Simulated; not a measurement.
# Gate voltage at the highest density: 1T-SnSSe monolayer

A layer charged from two gates alike needs a voltage that grows with the carrier density; the slope is e over the total capacitance.

Set-up. Plane waves with PAW datasets (the program's set soft_2), PBE-D3(BJ); isolated slab, charged sheets 6 Å from the outer atoms behind model barriers, atoms held, Fermi-Dirac smearing of 0.02585 eV. The voltage is that of the gates (their mean) against the layer's Fermi level, from the uncharged case, which has a gap of 0.93 eV.

| run | added electrons (10¹³ per cm²) | gate voltage (V) |
| --- | --- | --- |
| run 1 | 0.50 | 0.65 |
| run 2 | 2.00 | 1.37 |
| run 3 | 6.00 | ? |

Q: Estimate the withheld value from the rows shown.

Two rows fix a line: slope = (1.37 − 0.65) / (2.00 − 0.50) = 0.4800, intercept 0.4100. The capacitance is 1.602/0.4800 = 3.34 µF/cm², against 2.95 µF/cm² for plates 6 Å apart in vacuum on both sides; it is the larger, as where the added charge has its centre outside the outer atoms (not examined here). The intercept is mostly the shift of the Fermi level from inside the gap to the band edge. At 6.00 it gives 0.4800 × 6.00 + 0.4100 = 3.29 V, beyond the rows fitted. Rounding of the rows alone allows about ±0.032 V there; two rows can't show whether the line holds.

The run itself gives 3.21 V: a miss of −0.08 V, or 2.5 % of the value. The capacitance rises a little towards the highest density.

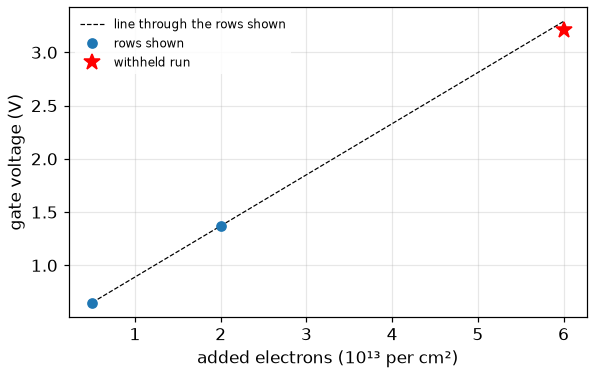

The fit and the withheld run.

Caveats: The gates are model sheets, not atoms, and low densities sample few k-points.

Wall times in the study that this comes from, which may hold more runs than are used here (PBE-D3(BJ), SnSeS, 3 atoms, cutoff 420 eV), all on 4 threads of AMD EPYC 9R14 (Zen 4), shared host:

| run | charge | k-mesh | wall time |
| --- | --- | --- | --- |
| cell relaxation | 0 | 12×12×1 | 27 s |
| SCF, bands and DOS | 0 | 42×42×1 | 34 s |
| SCF | -0.006076 | 42×42×1 | 33 s |
| SCF | +0.006076 | 42×42×1 | 32 s |
| SCF | -0.024306 | 42×42×1 | 34 s |
| SCF | +0.024306 | 42×42×1 | 32 s |
| SCF, bands and DOS | -0.072916 | 42×42×1 | 37 s |
| SCF, bands and DOS | +0.072916 | 42×42×1 | 36 s |
| relaxation of atoms | +0.072916 | 18×18×1 | 23 s |
| relaxation of atoms | -0.072916 | 18×18×1 | 16 s |
